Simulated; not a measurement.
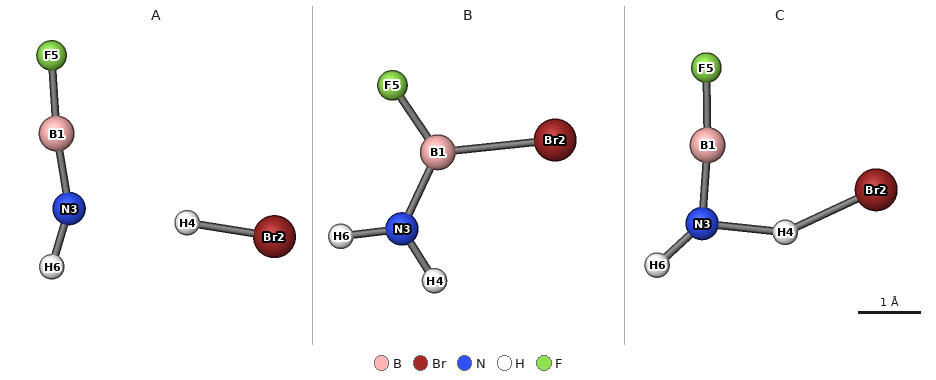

Three geometries of BNH$_{2}$BrF: a saddle point and the two minima that it joins, in shuffled order. The picture is a ball-and-stick view, seen face on. Sticks join atoms that are closer than about 1.2 times the sum of their covalent radii (a little more with hydrogen).

Stationary points at PBE0-D4/def2-TZVP, single-point energies with CCSD(T)/CBS (def2-TZVPP where no basis is named). The energies are electronic, without zero-point or thermal terms, and both ends are the minima reached downhill from the saddle, with any fragments still in contact. CCSD(T)/CBS stands for a frozen-core estimate: MP2 correlation extrapolated from def2-TZVPP and def2-QZVPP, CCSD(T) minus MP2 from the smaller set.

### Identify the saddle point and describe the reaction.

Frame C is the saddle point. Counted by bonded pieces, B holds BH₂BrNF and A holds BHNF + HBr. From B over the saddle to A, a bond forms: Br2–H4 (3.03 → 1.64 → 1.45 Å). Bonds break: B1–Br2 (1.93 → 2.86 → 3.95 Å), N3–H4 (1.00 → 1.37 → 1.95 Å). The saddle has one imaginary mode, 902i cm⁻¹. With CCSD(T)/CBS the barrier is 72.3 kcal/mol from B and 10.5 kcal/mol from A, and A lies 61.8 kcal/mol above B. By Pauling bond orders of the changing bonds the saddle lies closer to A, the higher end, as Hammond's postulate suggests.

Cost: 3 of the runs behind this (PBE0-D4/def2-TZVP vibrational analysis; inputs of 6 atoms) needed 40 to 44 s of wall time each, on 4 threads of Arm Neoverse V1. Launch command: `dft run in.yaml --threads 4 --pin off --events-out ev --progress --plain --max-ram 9574MiB`. The hosts were shared, so the times are rough. The program was a development build.
